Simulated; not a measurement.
# SrClBr: the cell at several levels of theory

Aim: relax SrClBr as a Janus 2H monolayer with PBE, r2SCAN, PBEsol, LDA and HSE06 and see how far the functionals disagree on the cell. This is a trial cell built on a prototype, not taken from a measured structure, and it needn't be the compound's ground state.

Program: an electronic-structure code. PAW datasets, plane waves, zero pressure. The structure was generated, not taken from experiment, and needn't be the ground state; spin polarisation is off.

## Step 1: The cell

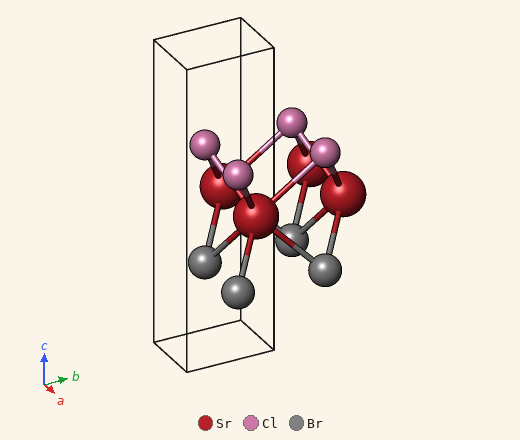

The structure, slightly off an axis: strontium red, chlorine pink, bromine grey. 2×2×1 cells are drawn. The vacuum above and below the sheet is cut short.

Structure file:

```xyz
3
Lattice="3.9002 0.0000 0.0000 -1.9501 3.3777 0.0000 0.0000 0.0000 18.0000" Properties=species:S:1:pos:R:3 pbc="T T F"
Sr    0.0000    2.2518    9.0000
Cl    1.9501    1.1259   10.9040
Br    1.9501    1.1259    7.0960
```
Periodic in the plane only; c spans the vacuum.

## Step 2: PBE: cell and atoms

input.yaml

```yaml
crystal:
  lattice:
    - [3.90017889, 0.0, 0.0]
    - [-1.950089445, 3.377653998, 0.0]
    - [0.0, 0.0, 18.0]
  atoms:
    - { symbol: Sr, position: [0.3333333333, 0.6666666667, 0.5] }
    - { symbol: Cl, position: [0.6666666667, 0.3333333333, 0.60577913] }
    - { symbol: Br, position: [0.6666666667, 0.3333333333, 0.39422087] }
  periodic: [true, true, false]
kpoints:
  mp_grid: { grid: [12, 12, 1] }
hamiltonian:
  xc: pbe
scf:
  occupations: { method: fermi_dirac, width: 0.02 }
relax:
  f_tol: 0.005
  cell: {}
```

Launch:

```sh
> dft run input.yaml --threads 4 --pin off --max-ram 5529MiB --backend cpu --events-out ev --progress --plain --runs-dir out
```

Output:

```text
Warning: crystal.periodic: the lattice vector that does not repeat stood 0.000° off the slab's normal, 18.000 Å along it as the deck builds it. The run solves the slab on a vector along the normal, 31.416 Å long, with every atom where it was (on the deck's vector they left 14.19 Å outside them, and the widest stretch free of ions among them is 1.90 Å). A fractional position that the run reports is one of the run's cell, which starts as this one, and not of the deck's: it goes into a deck with that cell's vectors. The slab on that cell runs as it stands in a deck that lists each atom with its symbol and moment, types crystal.periodic and leaves out crystal.checkpoint, crystal.saddle_side, crystal.structure_sha256, crystal.space_group, crystal.setting, crystal.reduce_to_primitive, crystal.supercell, crystal.defects and each atom's wyckoff. Where those keys changed the vectors of the plane, lay the indices of each lattice_plane and lattice_line anew on these rows. Along the normal they count this vector already. An outside_sphere can name other atoms there (type this run's as sites). In the order of the run's atom list the slab is: crystal.lattice: [[3.90017889, 0.0, 0.0], [-1.950089445, 3.377653998, 0.0], [0.0, -0.0, 31.416097360000002]]; position: [0.3333333332999999, 0.6666666667, 0.28647733984486223]; position: [0.6666666667000001, 0.3333333333, 0.34708398739187]; position: [0.6666666667000001, 0.3333333333, 0.2258706922978545];
Warning: RAYON_NUM_THREADS=4 ignored (pool sized by the plan → 4); use --threads N
crystal.periodic: the lattice vector that does not repeat stood 0.000° off the slab's normal, 18.000 Å along it as the deck builds it. The run solves the slab on a vector along the normal, 31.416 Å long, with every atom where it was (on the deck's vector they left 14.19 Å outside them, and the widest stretch free of ions among them is 1.90 Å). A fractional position that the run reports is one of the run's cell, which starts as this one, and not of the deck's: it goes into a deck with that cell's vectors. The slab on that cell runs as it stands in a deck that lists each atom with its symbol and moment, types crystal.periodic and leaves out crystal.checkpoint, crystal.saddle_side, crystal.structure_sha256, crystal.space_group, crystal.setting, crystal.reduce_to_primitive, crystal.supercell, crystal.defects and each atom's wyckoff. Where those keys changed the vectors of the plane, lay the indices of each lattice_plane and lattice_line anew on these rows. Along the normal they count this vector already. An outside_sphere can name other atoms there (type this run's as sites). In the order of the run's atom list the slab is: crystal.lattice: [[3.90017889, 0.0, 0.0], [-1.950089445, 3.377653998, 0.0], [0.0, -0.0, 31.416097360000002]]; position: [0.3333333332999999, 0.6666666667, 0.28647733984486223]; position: [0.6666666667000001, 0.3333333333, 0.34708398739187]; position: [0.6666666667000001, 0.3333333333, 0.2258706922978545];
Engine: dft, x86_64-unknown-linux-gnu
Pseudopotentials: kind: paw
Pseudopotential: Sr, paw, valence charge 10, recommended cutoff 420 eV (normal), Sr.paw
Pseudopotential: Cl, paw, valence charge 7, recommended cutoff 420 eV (normal), Cl.paw
Pseudopotential: Br, paw, valence charge 7, recommended cutoff 420 eV (normal), Br.paw
Functional definition: PBE
  parameter kappa = 0.804
  parameter beta = 0.06672455060314922
  exchange = pbe_x(kappa = kappa, mu = beta*pi^2/3)
  correlation = pbe_c(beta = beta)
Crystal: 3 atoms, lattice volume = 413.859 Å³
Basis set: ecut = 420 eV, 8205 PW (Γ), exchange–correlation on 54×54×432 points (8 copies of the dense FFT grid, shifted against one another)
Bands: 16, of which v1, the nominal top of the filled ones, is band 12 counted from 1 (11 counted from 0)
Symmetry: 6 space group operations
Space group: P3m1 (ITA 156), of the structure as read, at distance tolerance 7.5e-5 Å
k-points: 19 of 144 (time reversal used)
Non-local potential: Sr, projectors of the file, l = 0: 3, l = 1: 2, l = 2: 2
Non-local potential: Cl, projectors of the file, l = 0: 2, l = 1: 2, l = 2: 2
Non-local potential: Br, projectors of the file, l = 0: 2, l = 1: 2, l = 2: 2
PAW form: soft (Blöchl's): semilocal exchange-correlation on the pseudo side does not see the compensation charge
PAW one-centre angular grid: Sr, 110 points (default); XC on 64 Gauss nodes
PAW one-centre angular grid: Cl, 110 points (default); XC on 64 Gauss nodes
PAW one-centre angular grid: Br, 110 points (default); XC on 64 Gauss nodes
Initial density: superposition of atomic densities (neutral atoms: chi_scale 0, normalization atom), corrected by the library's trained network
Initial wavefunctions: pseudopotential atomic-orbital guess
Functional: x = pbe(κ = 0.804, μ = 0.2195149727645171), c = pbe(β = 0.06672455060314922)
SCF iter   1: F=—  HF=-7412.952413 eV  |F-HF|=—  |Δ(HF+E_count)|=         —  Δρ=8.32e-4  dr2=1.07e-2  ethr=1.77e-3  ⟨swp⟩=21.7  Hψ=4321  notcnv=0
preconditioner: auto → none  [insulator: Δε(μ)=4.179 eV  Ē_g=13.385 eV  σ=0.020 eV  W_gap=1.00  n_scr=16 (ndim 8)  ℏωp=8.6 eV  f_vac=0.761  D(μ)=0.00/eV (n_scr^D=0)  ε∞_Penn≈1.4]
SCF iter   2: F=—  HF=-7412.954233 eV  |F-HF|=—  |Δ(HF+E_count)|=   1.82e-3  Δρ=6.99e-4  dr2=7.50e-3  ethr=4.47e-5  ⟨swp⟩=6.1  Hψ=1180  notcnv=0
SCF iter   3: F=—  HF=-7412.952828 eV  |F-HF|=—  |Δ(HF+E_count)|=   1.41e-3  Δρ=2.13e-4  dr2=4.88e-4  ethr=3.12e-5  ⟨swp⟩=3.8  Hψ=590  notcnv=0
SCF iter   4: F=—  HF=-7412.953348 eV  |F-HF|=—  |Δ(HF+E_count)|=   5.20e-4  Δρ=1.07e-4  dr2=1.79e-4  ethr=2.03e-6  ⟨swp⟩=3.5  Hψ=725  notcnv=0
SCF iter   5: F=—  HF=-7412.953499 eV  |F-HF|=—  |Δ(HF+E_count)|=   1.51e-4  Δρ=3.96e-5  dr2=7.67e-6  ethr=7.46e-7  ⟨swp⟩=2.6  Hψ=533  notcnv=0
SCF iter   6: F=—  HF=-7412.953634 eV  |F-HF|=—  |Δ(HF+E_count)|=   1.36e-4  Δρ=1.28e-5  dr2=6.77e-7  ethr=3.19e-8  ⟨swp⟩=3.1  Hψ=693  notcnv=0
SCF iter   7: F=-7412.953639 eV  HF=-7412.953638 eV  |F-HF|=1.56e-7  |Δ(HF+E_count)|=   4.03e-6  Δρ=3.53e-6  dr2=3.41e-8  ethr=4.17e-10  ⟨swp⟩=8.4  Hψ=1765  notcnv=0
SCF 1 converged in 7 iterations: F = -7412.953639 eV  dr2 = 3.41e-8
relax step   1: F+E_penalty+E_count = -7412.95363851 eV  Δ(F+E_penalty+E_count) = +0.000e0 eV  max|allowed force component| = 1.155e0 eV/Å  Δτ_max = 0.0000 Å  P = +3.878 N/m  Ω = 413.859 Å³  fix = [c, alpha, beta]  reactions: c +0.000 N/m  (7 SCF iters, dr2 threshold 1.00e-7 eV, accepted)
Crystal: 3 atoms, lattice volume = 447.594 Å³
Basis set: ecut = 420 eV, 8745 PW (Γ), exchange–correlation on 54×54×432 points (8 copies of the dense FFT grid, shifted against one another)
Initial density: handed on by an earlier stage of this run
Initial wavefunctions: those handed on with the density
iter 1 solved again at ethr=9.51e-4 eV; its pass at ethr=3.10e-3 eV (dr2=2.28e-1 eV) is discarded
SCF iter   1: F=—  HF=-7413.294961 eV  |F-HF|=—  |Δ(HF+E_count)|=         —  Δρ=2.84e-3  dr2=2.28e-1  ethr=9.51e-4  ⟨swp⟩=1.6  Hψ=3762  notcnv=0
preconditioner: auto → none  [insulator: Δε(μ)=4.662 eV  Ē_g=13.568 eV  σ=0.020 eV  W_gap=1.00  n_scr=16 (ndim 8)  ℏωp=8.2 eV  f_vac=0.770  D(μ)=0.00/eV (n_scr^D=0)  ε∞_Penn≈1.4]
SCF iter   2: F=—  HF=-7413.281492 eV  |F-HF|=—  |Δ(HF+E_count)|=   1.35e-2  Δρ=3.05e-3  dr2=1.76e-1  ethr=9.49e-4  ⟨swp⟩=6.2  Hψ=1186  notcnv=0
SCF iter   3: F=—  HF=-7413.239738 eV  |F-HF|=—  |Δ(HF+E_count)|=   4.18e-2  Δρ=9.78e-4  dr2=4.38e-3  ethr=7.34e-4  ⟨swp⟩=4.5  Hψ=769  notcnv=0
SCF iter   4: F=—  HF=-7413.240308 eV  |F-HF|=—  |Δ(HF+E_count)|=   5.70e-4  Δρ=4.37e-4  dr2=1.66e-3  ethr=1.83e-5  ⟨swp⟩=3.8  Hψ=776  notcnv=0
SCF iter   5: F=—  HF=-7413.240242 eV  |F-HF|=—  |Δ(HF+E_count)|=   6.64e-5  Δρ=1.59e-4  dr2=9.08e-5  ethr=6.92e-6  ⟨swp⟩=2.7  Hψ=537  notcnv=0
SCF iter   6: F=—  HF=-7413.240395 eV  |F-HF|=—  |Δ(HF+E_count)|=   1.53e-4  Δρ=4.50e-5  dr2=1.58e-5  ethr=3.78e-7  ⟨swp⟩=3.3  Hψ=693  notcnv=0
SCF iter   7: F=—  HF=-7413.240394 eV  |F-HF|=—  |Δ(HF+E_count)|=   1.20e-6  Δρ=1.52e-5  dr2=2.08e-6  ethr=6.57e-8  ⟨swp⟩=3.0  Hψ=605  notcnv=0
SCF iter   8: F=-7413.240394 eV  HF=-7413.240394 eV  |F-HF|=2.11e-8  |Δ(HF+E_count)|=   2.78e-8  Δρ=2.85e-6  dr2=3.70e-8  ethr=1.25e-9  ⟨swp⟩=6.1  Hψ=1932  notcnv=0
SCF 2 converged in 8 iterations: F = -7413.240394 eV  dr2 = 3.70e-8
relax step   2: F+E_penalty+E_count = -7413.24039378 eV  Δ(F+E_penalty+E_count) = -2.868e-1 eV  max|allowed force component| = 4.188e-1 eV/Å  Δτ_max = 0.1989 Å  P = +2.661 N/m  Ω = 447.594 Å³  energy of the carried Pulay correction = -2.394e-4 eV  fix = [c, alpha, beta]  reactions: c +0.000 N/m  (8 SCF iters, dr2 threshold 3.00e-7 eV, accepted)
Crystal: 3 atoms, lattice volume = 473.671 Å³
Basis set: ecut = 420 eV, 9159 PW (Γ), exchange–correlation on 54×54×432 points (8 copies of the dense FFT grid, shifted against one another)
iter 1 solved again at ethr=4.03e-5 eV; its pass at ethr=3.10e-3 eV (dr2=9.67e-3 eV) is discarded
SCF iter   1: F=—  HF=-7413.337207 eV  |F-HF|=—  |Δ(HF+E_count)|=         —  Δρ=8.17e-4  dr2=9.67e-3  ethr=4.03e-5  ⟨swp⟩=4.3  Hψ=3777  notcnv=0
preconditioner: auto → none  [insulator: Δε(μ)=4.613 eV  Ē_g=13.529 eV  σ=0.020 eV  W_gap=1.00  n_scr=16 (ndim 8)  ℏωp=8.0 eV  f_vac=0.772  D(μ)=0.00/eV (n_scr^D=0)  ε∞_Penn≈1.3]
SCF iter   2: F=—  HF=-7413.336065 eV  |F-HF|=—  |Δ(HF+E_count)|=   1.14e-3  Δρ=4.52e-4  dr2=2.48e-3  ethr=4.03e-5  ⟨swp⟩=4.5  Hψ=647  notcnv=0
SCF iter   3: F=—  HF=-7413.335757 eV  |F-HF|=—  |Δ(HF+E_count)|=   3.08e-4  Δρ=2.04e-4  dr2=2.69e-4  ethr=1.03e-5  ⟨swp⟩=3.1  Hψ=651  notcnv=0
SCF iter   4: F=—  HF=-7413.336146 eV  |F-HF|=—  |Δ(HF+E_count)|=   3.89e-4  Δρ=8.69e-5  dr2=1.44e-4  ethr=1.12e-6  ⟨swp⟩=2.8  Hψ=629  notcnv=0
SCF iter   5: F=—  HF=-7413.336138 eV  |F-HF|=—  |Δ(HF+E_count)|=   7.68e-6  Δρ=3.45e-5  dr2=6.59e-6  ethr=6.00e-7  ⟨swp⟩=3.3  Hψ=475  notcnv=0
SCF iter   6: F=—  HF=-7413.336146 eV  |F-HF|=—  |Δ(HF+E_count)|=   8.07e-6  Δρ=9.87e-6  dr2=5.43e-7  ethr=2.74e-8  ⟨swp⟩=3.0  Hψ=614  notcnv=0
SCF iter   7: F=-7413.336148 eV  HF=-7413.336148 eV  |F-HF|=4.90e-8  |Δ(HF+E_count)|=   1.17e-6  Δρ=2.64e-6  dr2=3.00e-8  ethr=1.25e-9  ⟨swp⟩=7.1  Hψ=1548  notcnv=0
SCF 3 converged in 7 iterations: F = -7413.336148 eV  dr2 = 3.00e-8
relax step   3: F+E_penalty+E_count = -7413.33614769 eV  Δ(F+E_penalty+E_count) = -9.575e-2 eV  max|allowed force component| = 2.638e-1 eV/Å  Δτ_max = 0.0374 Å  P = +1.325 N/m  Ω = 473.671 Å³  energy of the carried Pulay correction = -4.121e-4 eV  fix = [c, alpha, beta]  reactions: c +0.000 N/m  (7 SCF iters, dr2 threshold 3.00e-7 eV, accepted)
[... 11 lines left out ...]
relax step   4: F+E_penalty+E_count = -7413.36749340 eV  Δ(F+E_penalty+E_count) = -3.135e-2 eV  max|allowed force component| = 2.332e-1 eV/Å  Δτ_max = 0.0144 Å  P = -0.149 N/m  Ω = 504.196 Å³  energy of the carried Pulay correction = -6.018e-4 eV  fix = [c, alpha, beta]  reactions: c -0.000 N/m  (6 SCF iters, dr2 threshold 3.00e-7 eV, accepted)
[... 12 lines left out ...]
relax step   5: F+E_penalty+E_count = -7413.37237553 eV  Δ(F+E_penalty+E_count) = -4.882e-3 eV  max|allowed force component| = 4.720e-2 eV/Å  Δτ_max = 0.0233 Å  P = -0.010 N/m  Ω = 502.521 Å³  energy of the carried Pulay correction = -5.917e-4 eV  fix = [c, alpha, beta]  reactions: c -0.000 N/m  (7 SCF iters, dr2 threshold 3.00e-7 eV, accepted)
[... 9 lines left out ...]
relax step   6: F+E_penalty+E_count = -7413.37259421 eV  Δ(F+E_penalty+E_count) = -2.187e-4 eV  max|allowed force component| = 3.833e-3 eV/Å  Δτ_max = 0.0061 Å  P = -0.006 N/m  Ω = 501.898 Å³  energy of the carried Pulay correction = -5.880e-4 eV  fix = [c, alpha, beta]  reactions: c -0.000 N/m  (5 SCF iters, dr2 threshold 1.39e-7 eV, accepted)
Basis set: ecut = 420 eV, 9747 PW (Γ), exchange–correlation on 60×60×432 points (8 copies of the dense FFT grid, shifted against one another)
Initial wavefunctions: pseudopotential atomic-orbital guess (no wavefunctions were taken with the density)
iter 1 solved again at ethr=6.89e-6 eV; its pass at ethr=3.10e-3 eV (dr2=1.65e-3 eV) is discarded
SCF iter   1: F=—  HF=-7413.373810 eV  |F-HF|=—  |Δ(HF+E_count)|=         —  Δρ=6.58e-5  dr2=2.46e-6  ethr=6.89e-6  ⟨swp⟩=4.5  Hψ=5175  notcnv=0
eigensolver tolerance schedule: the retry pair's looser diagonalisation over-reported the residual by 670.17 of it (diagonalisation noise at an unbounded share of the residual, at the tolerance the schedule requests for it); recorded, not acted on — ethr = c·dr2/N_el stays at c = 1.0e-1
preconditioner: auto → none  [insulator: Δε(μ)=4.625 eV  Ē_g=13.369 eV  σ=0.020 eV  W_gap=1.00  n_scr=16 (ndim 8)  ℏωp=7.8 eV  f_vac=0.771  D(μ)=0.00/eV (n_scr^D=0)  ε∞_Penn≈1.3]
SCF iter   2: F=—  HF=-7413.373851 eV  |F-HF|=—  |Δ(HF+E_count)|=   4.07e-5  Δρ=3.36e-5  dr2=8.34e-7  ethr=1.03e-8  ⟨swp⟩=4.3  Hψ=940  notcnv=0
SCF iter   3: F=—  HF=-7413.373925 eV  |F-HF|=—  |Δ(HF+E_count)|=   7.44e-5  Δρ=9.81e-6  dr2=7.31e-7  ethr=3.48e-9  ⟨swp⟩=3.2  Hψ=694  notcnv=0
SCF iter   4: F=—  HF=-7413.373933 eV  |F-HF|=—  |Δ(HF+E_count)|=   7.83e-6  Δρ=2.04e-6  dr2=2.82e-8  ethr=3.05e-9  ⟨swp⟩=2.0  Hψ=411  notcnv=0
SCF iter   5: F=—  HF=-7413.373933 eV  |F-HF|=—  |Δ(HF+E_count)|=   1.94e-7  Δρ=1.09e-6  dr2=7.38e-9  ethr=1.18e-10  ⟨swp⟩=3.2  Hψ=587  notcnv=0
SCF iter   6: F=—  HF=-7413.373933 eV  |F-HF|=—  |Δ(HF+E_count)|=   4.63e-8  Δρ=5.58e-7  dr2=8.77e-10  ethr=3.07e-11  ⟨swp⟩=2.8  Hψ=543  notcnv=0
SCF iter   7: F=—  HF=-7413.373933 eV  |F-HF|=—  |Δ(HF+E_count)|=   3.56e-9  Δρ=1.01e-7  dr2=6.80e-11  ethr=3.66e-12  ⟨swp⟩=3.3  Hψ=652  notcnv=0
SCF iter   8: F=-7413.373933 eV  HF=-7413.373933 eV  |F-HF|=5.37e-10  |Δ(HF+E_count)|=  4.37e-10  Δρ=5.45e-8  dr2=1.37e-11  ethr=1.00e-12  ⟨swp⟩=9.8  Hψ=2120  notcnv=0
SCF 7 converged in 8 iterations: F = -7413.373933 eV  dr2 = 1.37e-11
relax step   7: F+E_penalty+E_count = -7413.37393342 eV  Δ(F+E_penalty+E_count) = -1.339e-3 eV  max|allowed force component| = 3.748e-3 eV/Å  Δτ_max = 0.0000 Å  P = +0.014 N/m  Ω = 501.898 Å³  fix = [c, alpha, beta]  reactions: c +0.000 N/m  stress off target by 1.38e-2 N/m on what of the cell is left free  SCF on the basis re-selected at this cell (its energy is not comparable with the rows above)  (8 SCF iters)
basis re-selected at this cell: Δ(F+E_penalty+E_count) = -1.339e-3 eV, ΔP = +0.020 N/m vs the last step (what re-selecting the basis moved, of the pressure what is left beyond the Pulay correction that the steps carried, after the strain that the cell walked since its last selection, with what the two solves' SCF thresholds leave and, on support functions, any second-order correction that the steps lacked; it is no measure of the basis error at this ecutwfc). The dense FFT grid was sized anew with the basis: this SCF ran on 30×30×216 points, the steps before it on 27×27×216, so part of this shift can come from that change (see relax.cell in the input reference). This SCF's stress stands 1.38e-2 N/m from its target on what of the cell is left free (relax.cell.stress_2d_tol is 5.00e-2 N/m) and its largest allowed force component is 3.75e-3 eV/Å (relax.f_tol is 5.00e-3 eV/Å): within both
SCF converged after 8 iterations
Free energy (F): -7413.373933 eV
Harris-Foulkes:  -7413.373933 eV  (|F-HF|=5.37e-10)
Internal energy: -7413.373933 eV  (E = F + TS)
E sigma→0 (E₀):  -7413.373933 eV
Fermi energy:    -5.409077 eV
--- Per-component energies (eV) ---
  E_band       = -405.332979
  E_kinetic    = 539.444328
  E_local      = -21441.941191  (includes V_loc(G=0)·N_el)
  E_nonlocal   = 300.624394
  E_hartree    = 10317.017119
  E_xc         = -545.565517
  E_vxc        = -388.337522  (∫ρ·V_xc dr)
  E_paw        = -5600.595682  (= ΣΔE_a)
  E_vpaw       = -49.157208  (= ΣTr[D̂ρ^β])
  E_aug_tail   = 0.000088  (compensation charges beyond the density's cutoff)
  E_ewald      = 9017.642528
  E_smearing   = -0.000000  (= −TS)
  E_closure    = -0.000000  (closes the sum)
  Σ components = -7413.373933   (vs F -7413.373933, Δ=0.00e0)
--- Forces (eV/Å), atoms counted from 1 ---
  atom   1  Sr     0.00000000    -0.00000000     0.00257330
  atom   2  Cl     0.00000000    -0.00000000    -0.00374779
  atom   3  Br     0.00000000    -0.00000000     0.00117485
  max |Σ_I F_I| component: 3.53e-7 eV/Å
--- 2D stress c σ (N/m, compression-positive) ---
        0.013826      -0.000000       0.000000
       -0.000000       0.013826       0.000000
        0.000000       0.000000       0.000000
  P = ½ c Tr σ = 0.0138 N/m
--- Relaxed structure (6 steps of the walk, 6 accepted, 1 SCFs on fresh bases) ---
  F+E_penalty+E_count = -7413.37393342 eV   max|allowed force component| = 3.748e-3 eV/Å   (the final SCF, on the basis selected at the relaxed cell)
  cell:  # Å, volume = 501.8978 Å³
    - [4.295030113596076, 1.4612430658861705e-17, -8.182964310670107e-80]
    - [-2.147515056798038, 3.719605188393365, -1.609248272853692e-80]
    - [-6.59141056678772e-79, -5.302340093448823e-79, 31.416097360000002]
  atoms:
    - { symbol: Sr, position: [0.3333333333333333, 0.6666666666666666, 0.2890036692552979] }
    - { symbol: Cl, position: [0.6666666666666667, 0.33333333333333337, 0.34018352328172374] }
    - { symbol: Br, position: [0.6666666666666667, 0.33333333333333337, 0.23024482699756518] }
```

It took 17 s on 4 threads of Intel Xeon Platinum 8488C (Sapphire Rapids), shared host; peak memory 0.78 GiB.

Step by step:

```
step  energy change (meV/atom)  largest force (eV/Å)  area (Å²/atom)
   1                       0.0                1.1555           4.391
   2                     -95.6                0.4188           4.749
   3                    -127.5                0.2638           5.026
   4                    -138.0                0.2332           5.350
   5                    -139.6                0.0472           5.332
   6                    -139.7                0.0038           5.325
   7                    -140.1                0.0037           5.325
```

The table lists every geometry solved, with passes on a fresh basis, whose energies don't compare exactly with the rows above.

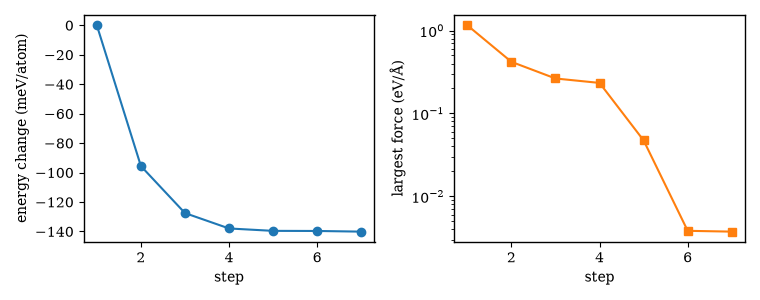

How energy and largest force fell into place.

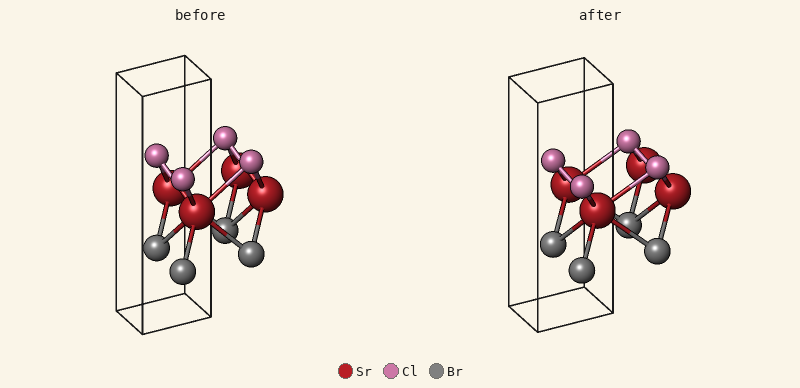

Start and end of the relaxation side by side.

```
                       before  after    change
                a (Å)   3.900  4.295  +10.12 %
       area (Å²/atom)   4.391  5.325  +21.27 %
shortest distance (Å)   2.949  2.955   +0.22 %
        thickness (Å)   3.808  3.454  -0.354 Å
```

[end of part 1 of 3]
